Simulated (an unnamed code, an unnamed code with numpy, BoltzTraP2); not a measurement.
# What limits the mobility in NaTlCl2 (invented, CuAu-ordered zincblende type)

Estimate the carrier mobilities of NaTlCl2 (invented, CuAu-ordered zincblende type) from masses, dielectric constants, phonons and deformation potentials. The cell was relaxed beforehand at this level; its volume lies 10.2 % under that of the starting entry.

Main program and level: unnamed code; DFT LDA, scalar-relativistic, plane waves, PAW.

## Step 1: Starting point

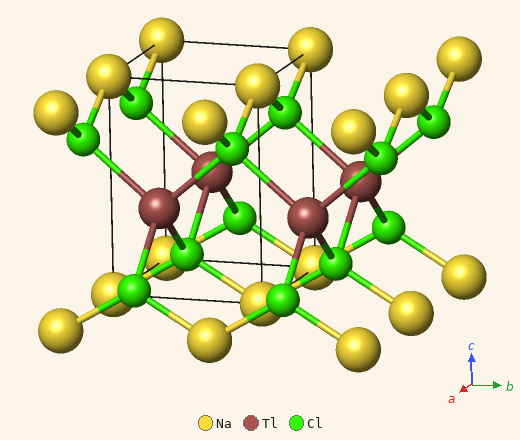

The cell as given, slightly off an axis (sodium yellow, thallium brown, chlorine green). 2×2×1 cells are drawn. Some periodic images of atoms are drawn too.

## Step 2: Tighter thresholds

The runs that follow take small differences, which need a base closer to rest than an ordinary relaxation gives.

Contents of input.yaml:

```yaml
crystal:
  lattice:
    - [4.5447756221, 0.0, 0.0]
    - [0.0, 4.5447756221, 0.0]
    - [0.0, 0.0, 6.4584046359]
  atoms:
    - { symbol: Na, position: [0.0, 0.0, 0.0] }
    - { symbol: Tl, position: [0.5, 0.5, 0.5] }
    - { symbol: Cl, position: [0.0, 0.5, 0.2055821477] }
    - { symbol: Cl, position: [0.5, 0.0, 0.7944178523] }
kpoints:
  mp_grid: { grid: [6, 6, 4] }
hamiltonian:
  xc: lda
scf:
  occupations: { method: fixed }
output:
  forces: true
  stress: true
  eigenvalues: true
relax:
  adjacent_minimum: "off"
  f_tol: 0.001
  max_steps: 60
  cell: { stress_tol: 0.01 }
```

On the command line:

```console
$ dft run input.yaml --threads 2 --pin off --max-ram 5120MiB --backend cpu --events-out ev --progress --plain --runs-dir out
```

Numbers of over 12 decimals in the logs are rounded to 6 here.

What it wrote:

```text
Engine: dft, aarch64-unknown-linux-gnu
Pseudopotentials: kind: paw
Pseudopotential: Na, paw, valence charge 9, recommended cutoff 420 eV (normal), Na.paw
Pseudopotential: Tl, paw, valence charge 13, recommended cutoff 420 eV (normal), Tl.paw
Pseudopotential: Cl, paw, valence charge 7, recommended cutoff 420 eV (normal), Cl.paw
Functional definition: SPW92
  exchange = slater_x
[...]
cell:  # Å, volume = 132.8480 Å³
    - [4.436733, 0, -1.466880951738769e-17]
    - [0, 4.436733, 0]
    - [-2.0845277141857123e-17, 0, 6.748830]
  atoms:
    - { symbol: Na, position: [0, 0, 0] }
    - { symbol: Tl, position: [0.500000, 0.500000, 0.500000] }
    - { symbol: Cl, position: [-1.3225978511725722e-19, 0.500000, 0.208935] }
    - { symbol: Cl, position: [0.500000, 0, 0.791065] }
[key lines of the parts left out:]
SCF converged after 5 iterations
Free energy (F): -14706.121095 eV
Fermi energy:    1.472776 eV
P = ⅓ Tr σ = 0.0000 GPa (0.000 kbar)
```

Wall time 45 s (2 threads of Arm Neoverse V1, shared host); peak memory 0.38 GiB.

The steps of the relaxation:

| step | energy less that of the first step (eV) | largest force component (eV/Å) | pressure (GPa) | volume (Å³) |
| --- | --- | --- | --- | --- |
| 1 | 0.0000 | 0.0030 | -0.02 | 133.40 |
| 2 | 0.0000 | 0.0012 | -0.01 | 133.32 |
| 3 | 0.0000 | 0.0007 | 0.00 | 133.21 |
| 4 | -0.0001 | 0.0040 | -0.01 | 133.27 |
| 5 | -0.0002 | 0.0198 | -0.12 | 133.45 |
| 6 | -0.0004 | 0.0064 | -0.02 | 133.22 |
| 7 | -0.0006 | 0.0034 | -0.02 | 133.06 |
| 8 | -0.0006 | 0.0006 | -0.01 | 132.80 |
| 9 | -0.0006 | 0.0000 | 0.00 | 132.86 |
| 10 | -0.0006 | 0.0001 | 0.00 | 132.85 |
| 11* | -0.0006 | 0.0001 | 0.00 | 132.85 |

Relaxation steps marked * repeat the geometry before them on a plane-wave basis chosen anew for their cell, so energy and pressure can jump there.

The run keeps the 8 symmetry operations that it works with, so distortions that break them were not tested.

| conventional cell, symmetrised | before | after | change |
| --- | --- | --- | --- |
| a (Å) | 4.545 | 4.437 | -2.4 % |
| b (Å) | 4.545 | 4.437 | -2.4 % |
| c (Å) | 6.458 | 6.749 | +4.5 % |
| volume (Å³/atom) | 33.35 | 33.21 | -0.4 % |

The atoms that moved most (Å, as changes of fractional coordinates times the final cell):

| atom | dx | dy | dz | length |
| --- | --- | --- | --- | --- |
| Cl4 | 0.000 | 0.000 | -0.023 | 0.023 |
| Cl3 | 0.000 | 0.000 | 0.023 | 0.023 |

Final coordinates:

```xyz
4
Lattice="4.4367 0.0000 0.0000 0.0000 4.4367 0.0000 0.0000 0.0000 6.7488" Properties=species:S:1:pos:R:3 pbc="T T T"
Na    0.0000    0.0000    0.0000
Tl    2.2184    2.2184    3.3744
Cl    0.0000    2.2184    1.4101
Cl    2.2184    0.0000    5.3388
```

This step gave:

* free energy: -14706.1211 eV
* pressure: 3.09e-6 GPa
* energy per atom: -3676.5303 eV
* volume per atom: 33.21 Å³
* VBM k: -0.5, -0.5, -0.5
* CBM k: 0, 0, -0.5
* gap on the ground-state mesh: 3.017 eV
* direct gap on the ground-state mesh: 3.402 eV

The cell shrank by 0.4 % in volume. First to last step the energy falls by 0.001 eV, across changes of basis; the largest move, 0.023 Å, is that of Cl4 and 1 other atom alike.

## Step 3: Curvature at the band edges

The curvature is taken from levels at small steps around each extremum, in 13 directions and at two step lengths.

Contents of input.yaml:

```yaml
crystal:
  lattice:
    - [4.4367331918, 0.0, 0.0]
    - [0.0, 4.4367331918, 0.0]
    - [0.0, 0.0, 6.7488301537]
  atoms:
    - { symbol: Na, position: [0.0, 0.0, 0.0] }
    - { symbol: Tl, position: [0.5, 0.5, 0.5] }
    - { symbol: Cl, position: [0.0, 0.5, 0.2089353887] }
    - { symbol: Cl, position: [0.5, 0.0, 0.7910646113] }
kpoints:
  mp_grid: { grid: [6, 6, 4] }
hamiltonian:
  xc: lda
scf:
  occupations: { method: gaussian, width: 0.01 }
  n_extra_bands: 10
output:
  eigenvalues: true
  eigenstates:
    kpoints:
      - [0.0, 0.0, -0.5]
      - [0.005649024, 0.0, -0.5]
      - [0.0, 0.005649024, -0.5]
      - [0.0, 0.0, -0.491407123]
      - [0.003994463, 0.003994463, -0.5]
      - [0.003994463, -0.003994463, -0.5]
      - [0.003994463, 0.0, -0.493923918]
      - [0.003994463, 0.0, -0.506076082]
      [... 257 more points cut here ...]
checkpoint:
  read: start.run
  write: ck
  compress: false
  write_wavefunctions: false
  write_every: 100000
```

What it wrote:

```text
[...]
Crystal: 4 atoms, lattice volume = 132.848 Å³
Basis set: ecut = 420 eV, 2607 PW (Γ)
Bands: 28, of which v1, the nominal top of the filled ones, is band 18 counted from 1 (17 counted from 0)
Symmetry: 8 space group operations
[...]
k-points: 30 of 144 (time reversal used)
[...]
--- Band table (eV; the first three rows and the last of 30) ---
  k-point 0: bands = [... 14 lower, -0.3579, -0.0893, -0.0893, 0.3321, 5.1918, 6.4209, 7.0717, 7.0717, ... 6 higher]
  k-point 1: bands = [... 14 lower, -0.4911, -0.1572, -0.1572, 0.7524, 4.8307, 6.7724, 7.1000, 7.1000, ... 6 higher]
  k-point 2: bands = [... 14 lower, -0.3774, -0.2785, -0.2785, 1.0876, 4.4898, 7.1290, 7.1290, 7.2260, ... 6 higher]
  k-point 29: bands = [... 14 lower, -0.7373, -0.7373, -0.6093, 1.4728, 5.2937, 5.2937, 7.8977, 8.1553, ... 6 higher]
[key lines of the parts left out:]
SCF converged after 2 iterations
Free energy (F): -14706.121095 eV
Fermi energy:    2.981266 eV
```

Run time: 40 s. Hardware: 2 threads; peak memory 0.67 GiB.

This step gave:

```
gap                             : 3.017 eV
least direct gap at the extrema : 3.402 eV
```

Principal masses from central differences at 0.008 and 0.03 1/Å; none where several bands meet, where no mass tensor could be fitted or where the gap at the point is too small for a parabola. Band extrema:

| band | point | k1 | k2 | k3 | valleys in the zone | degeneracy | E - E_VBM (eV) | direct gap there (eV) | m1 (m_e) | m2 (m_e) | m3 (m_e) | DOS mass of one valley (m_e) | conductivity mass (m_e) | non-parabolicity (1/eV) |
| --- | --- | --- | --- | --- | --- | --- | --- | --- | --- | --- | --- | --- | --- | --- |
| conduction | Z | 0 | 0 | -0.5 | 1 | 1 | 3.017 | 3.402 | 0.453 | 0.453 | 0.486 | 0.464 | 0.463 | - |
| conduction | M | -0.5 | -0.5 | 0 | 1 | 2 | 3.226 | 3.642 | - | - | - | - | - | - |
| conduction | R | 0 | -0.5 | -0.5 | 2 | 1 | 3.312 | 4.057 | 0.675 | 1.28 | 47.3 | 3.44 | 1.31 | - |
| valence | A | -0.5 | -0.5 | -0.5 | 1 | 1 | 0 | 3.821 | 0.908 | 1.89 | 1.89 | 1.48 | 1.39 | - |
| valence | (0.13,-0.5,0) | 0.1305 | -0.5 | 0 | 4 | 1 | -0.2103 | 3.522 | 1.11 | 2.35 | 4.15 | 2.21 | 1.92 | - |

The refined gap is 3.017 eV, within a few meV of the value on the ground-state mesh. Spin–orbit coupling is left out, and with these heavy atoms it can move the edges and change the masses.

## Step 4: Deformation potentials

Levels of different cells share no zero. Differences between bands need none; single edges are taken against the potential at the nuclei and a deep semicore band.

This step: DFT LDA, scalar-relativistic, plane waves, PAW (unnamed code with numpy post-processing).

Numbers from this step:

* modulus for uniform scaling (Voigt): 19.3 GPa
* conduction volume potential: 0.985 eV, from the deepest semicore band
* valence volume potential: -0.194 eV, from the deepest semicore band
* longitudinal constants: 20, 20, 24.1 GPa, along x, y and z of the run's Cartesian frame, ions relaxed
* effective acoustic potentials: 0.92, 1.62 eV, electrons and holes, as the scattering model takes them: the volume part, with a shear part where a uniaxial potential or b and d were obtained; below cubic symmetry the r.m.s. over the strain directions that were run, each counted once
* bulk modulus: 15.7 GPa
* volume deformation potential of the gap: 1.179 eV, dE_gap/dlnV
* pressure coefficient of the gap: 145.4 meV/GPa

Central differences at +-0.005; hydro per unit volume strain; mean over a degenerate set; potential at the nuclei: smooth potential under a Gaussian of 0.2 Å, mean over atoms; neither reference gives absolute potentials. Deformation, by row:

| strain | band | point | kx (Å⁻¹) | ky (Å⁻¹) | kz (Å⁻¹) | dE/d(strain), from the electrostatic potential at the nuclei (eV) | the same from the deepest semicore band (eV) | lowest branch less the mean (eV) | highest branch less the mean (eV) |
| --- | --- | --- | --- | --- | --- | --- | --- | --- | --- |
| hydro | conduction | Z | 0 | 0 | -0.466 | -0.67 | 0.985 | - | - |
| hydro | conduction | M | -0.708 | -0.708 | 0 | 0.55 | 2.205 | 0 | 0 |
| hydro | conduction | R | 0 | -0.708 | -0.466 | -0.047 | 1.608 | - | - |
| hydro | valence | A | -0.708 | -0.708 | -0.466 | -1.849 | -0.194 | - | - |
| xx | conduction | Z | 0 | 0 | -0.466 | -0.802 | 0.935 | - | - |
| xx | conduction | M | -0.708 | -0.708 | 0 | 0.782 | 2.519 | -2.915 | 2.915 |
| xx | conduction | R | 0 | -0.708 | -0.466 | 0.411 | 2.148 | - | - |
| xx | conduction | R | -0.708 | 0 | -0.466 | 2.368 | 4.106 | - | - |
| xx | valence | A | -0.708 | -0.708 | -0.466 | -1.133 | 0.604 | - | - |
| zz | conduction | Z | 0 | 0 | -0.466 | -0.42 | 0.899 | - | - |
| zz | conduction | M | -0.708 | -0.708 | 0 | -0.112 | 1.208 | 0 | 0 |
| zz | conduction | R | 0 | -0.708 | -0.466 | -3.215 | -1.896 | - | - |
| zz | valence | A | -0.708 | -0.708 | -0.466 | -3.534 | -2.215 | - | - |

One per cent more volume, by uniform scaling, moves the gap of 3.02 eV by +12 meV.

## Step 5: Zone-centre phonons and dielectric response

The response to fields and displacements at Γ gives ε∞, the Born charges and the optical modes.

This step: DFT LDA, scalar-relativistic, plane waves, PAW (unnamed code).

input.yaml, the sections that differ from step 3:

```yaml
scf:
  occupations: { method: fixed }
output:
  eigenvalues: true
phonons:
  method: dfpt
  dielectric: true
  rigid_motions: translations
# crystal, kpoints, hamiltonian: as in step 3
# checkpoint: removed
```

What it wrote:

```text
[...]
Crystal: 4 atoms, lattice volume = 132.848 Å³
Basis set: ecut = 420 eV, 2607 PW (Γ), exchange–correlation on 60×60×96 points (8 copies of the dense FFT grid, shifted against one another)
Bands: 22, of which v1, the nominal top of the filled ones, is band 18 counted from 1 (17 counted from 0)
[... 1 set-up line as in the run before ...]
k-points: 76 of 144 (irreducible under 1 space group operation, time reversal used)
[...]
optical modes at Γ + LO–TO along q̂ = [1.0000, 0.0000, 0.0000]:
      ω (cm⁻¹)  modes    IR ((D/Å)²/amu)
[...]
optical modes at Γ + LO–TO along q̂ = [0.0000, 1.0000, 0.0000]:
      ω (cm⁻¹)  modes    IR ((D/Å)²/amu)
[...]
optical modes at Γ + LO–TO along q̂ = [0.0000, 0.0000, 1.0000]:
      ω (cm⁻¹)  modes    IR ((D/Å)²/amu)
[...]
130.25      1             0.2917
        167.55      1             0.0000
        211.43      2             2.8300
        235.76      1             3.9451
[key lines of the parts left out:]
SCF converged after 9 iterations
Free energy (F): -14706.121097 eV
Fermi energy:    1.472777 eV
```

It took 2 min on 2 threads; peak memory 1.1 GiB; 4 min of CPU time.

Numbers from this step:

| Quantity | Value |
| --- | --- |
| point group | -42m |

ε∞:

```
2.85 0.00 0.00
0.00 2.85 0.00
0.00 0.00 2.96
```

ε₀ (ions relaxed, fixed cell):

```
6.96 0.00 0.00
0.00 6.96 0.00
0.00 0.00 5.67
```

Born charge (rows field, columns displacement) (e), principal values of the symmetric part by kind of site:

| atom | atoms with these values | low | middle | high | mean |
| --- | --- | --- | --- | --- | --- |
| Na1 | 1 | 0.98 | 0.98 | 1.18 | 1.05 |
| Tl2 | 1 | 1.32 | 1.32 | 1.62 | 1.42 |
| Cl3 | 2 | -1.56 | -1.40 | -0.75 | -1.24 |

In full for Na1:

```
0.98 0.00 0.00
0.00 0.98 0.00
0.00 0.00 1.18
```

Transverse modes. Lines of the infrared spectrum (strongest = 100):

| position (cm⁻¹) | label | IR intensity ((D/A)^2/amu), degenerate modes summed, relative |
| --- | --- | --- |
| 25 | E | 3.7 |
| 115 | E | 100 |
| 117 | B2 | 34 |
| 168 | A1 | 0.0 |
| 189 | B2 | 95 |
| 211 | E | 86 |

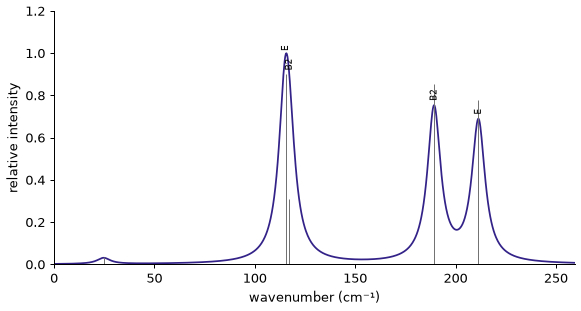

The infrared spectrum, broadened with Lorentzians of width 8 cm⁻¹; bars mark the lines.

No LO-TO term; unit eigenvectors of the mass-weighted matrix. Modes at Γ, with each element's share of the kinetic energy:

| mode | frequency (cm⁻¹) | symmetry | Na % | Tl % | Cl % |
| --- | --- | --- | --- | --- | --- |
| 1 | 0.0 | - | 8 | 69 | 24 |
| 2 | 0.0 | - | 8 | 69 | 24 |
| 3 | 0.0 | - | 8 | 69 | 24 |
| 4 | 24.7 | E | 31 | 14 | 55 |
| 5 | 24.7 | E | 31 | 14 | 55 |
| 6 | 115.3 | E | 0 | 17 | 83 |
| 7 | 115.3 | E | 0 | 17 | 83 |
| 8 | 117.2 | B2 | 13 | 31 | 55 |
| 9 | 167.6 | A1 | 0 | 0 | 100 |
| 10 | 189.3 | B2 | 79 | 0 | 21 |
| 11 | 211.4 | E | 61 | 0 | 39 |
| 12 | 211.4 | E | 61 | 0 | 39 |

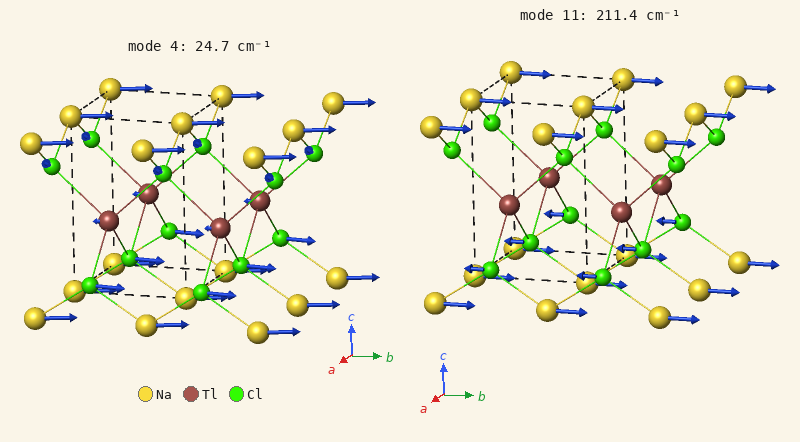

Displacement patterns of modes 4 and 11 at Γ; arrows are exaggerated. 2×2×1 cells are drawn. Some periodic images of atoms are drawn too.

The ions raise the dielectric constant from 2.89 to 6.53, as means over the axes. At Γ itself the modes leave out the LO-TO term; with it the longitudinal polar modes lie above their transverse partners.

## Step 6: Polaron and mobility models

The masses and dielectric data now enter closed formulas: Feynman's polaron for polar coupling.

This step: DFT LDA, scalar-relativistic, plane waves, PAW (unnamed code with numpy post-processing).

Isotropic Froehlich model, one effective LO mode; binding, v, w, mass and radius near 0 K, while the mobility takes v and w at 300 K. Polarons, by row:

| carrier | Froehlich alpha | alpha hw (meV) | Feynman binding energy (meV) | v | w | model mass v²/w² (band masses) | radius (Å) | Hellwarth mobility at 300 K (cm²/Vs) |
| --- | --- | --- | --- | --- | --- | --- | --- | --- |
| electron | 3.18 | 74.1 | 78 | 3.42 | 2.47 | 1.92 | 25.4 | 14.3 |
| hole | 5.68 | 132 | 148 | 4.44 | 1.9 | 5.46 | 9.55 | 1.44 |

Polar modes alone. Electron mobility, Hellwarth polaron against temperature:

| temperature (K) | electron mobility, Hellwarth polaron (cm²/Vs) |
| --- | --- |
| 100 | 49.3 |
| 150 | 25.7 |
| 200 | 19 |
| 300 | 14.3 |
| 400 | 12.4 |
| 500 | 11.3 |
| 700 | 9.86 |

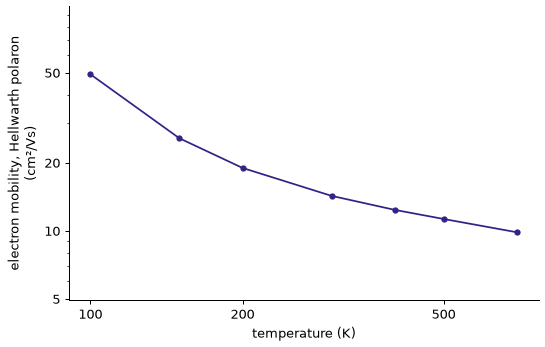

Electron mobility, Hellwarth polaron against temperature.

Polar modes alone. Table of hole mobility, Hellwarth polaron by temperature:

| temperature (K) | hole mobility, Hellwarth polaron (cm²/Vs) |
| --- | --- |
| 100 | 4.5 |
| 150 | 2.25 |
| 200 | 1.72 |
| 300 | 1.44 |
| 400 | 1.36 |
| 500 | 1.31 |
| 700 | 1.25 |

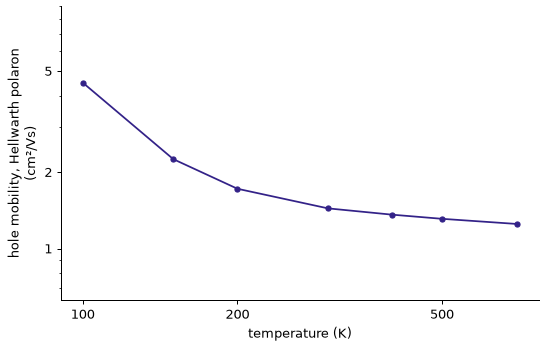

Hole mobility, Hellwarth polaron against temperature.

Formulas: α = (e²/4πε₀ħ)(1/ε∞ − 1/ε₀)√(m/2ħω) with the density-of-states mass of one valley; Feynman's variational v and w at temperature (Ōsaka), with Hellwarth's mobility on the conductivity mass; acoustic rate ∝ D² kT g(E)/C; Brooks–Herring impurities; elastic rates added at each energy, and the polar term solved with its in-scattering on Rode's ladder of energies E ± ħω; hydrogenic level 13.6 eV · m/ε₀² on the conductivity mass.

The models took:

| Property | Result |
| --- | --- |
| masses from | DFT LDA, scalar-relativistic, plane waves, PAW  |
| coupling from | DFT LDA, scalar-relativistic, plane waves, PAW  |
| ε∞ | 2.888  |
| ε static | 6.529  |
| LO energy | 23.31 meV, effective (Hellwarth-Biaggio B) |
| longitudinal modulus | 21.4 GPa |
| potential reference | deepest semicore band  |
| electron DOS mass | 0.464 m_e, one valley and band |
| electron conductivity mass | 0.463 m_e |
| electron valleys or bands | 1  |
| hole DOS mass | 1.48 m_e, one valley and band |
| hole conductivity mass | 1.39 m_e |
| hole valleys or bands | 1  |

## Step 7: Outcome

| Quantity | Value |
| --- | --- |
| electron polaron | α = 3.18, binding 78 meV, Hellwarth mobility (polar modes) 14.3 cm²/Vs at 300 K |
| hole polaron | α = 5.68, binding 148 meV, Hellwarth mobility (polar modes) 1.44 cm²/Vs at 300 K |

**Reading.** Both carriers couple with intermediate strength, and form large polarons of raised mass. No relaxation-time mobility is given for the electron: its polar coupling is too strong for a scattering picture. No relaxation-time mobility is given for the hole: its polar coupling is too strong for a scattering picture. The continuum model cannot tell whether a carrier traps itself on a few atoms, as holes do in many halides and oxides. The pressure coefficient in the table follows from the strain along each axis, since pressure strains this cell unevenly. These are closed-form models on parabolic, isotropic bands, good for trends. They leave out intervalley, optical deformation and piezoelectric scattering, so where polar coupling is weak the mobilities can be several times too high, for holes up to ten times. Semilocal functionals usually give gaps that are too small, and light masses that are too light along with them. Spin–orbit coupling is left out, which can shift and split bands of the heavier elements. The structure was built on a prototype and is not known to exist; its stability against other structures was not tested. Below cubic symmetry pressure strains the axes unequally, so the pressure coefficient is built from the potentials along the axes and differs from −a/B.

[Launcher and loader lines and one remark on files are left out of these logs.]

[Logs are printed without paths, hosts, clocks, repeated set-up lines and the standing remarks that a program may print on its own settings, such as how far it seeks lower states.]

[Hosts, paths, dates, database ids (printed as entryN), source tags and the programs' standing remarks are cut or masked in the printed files.]
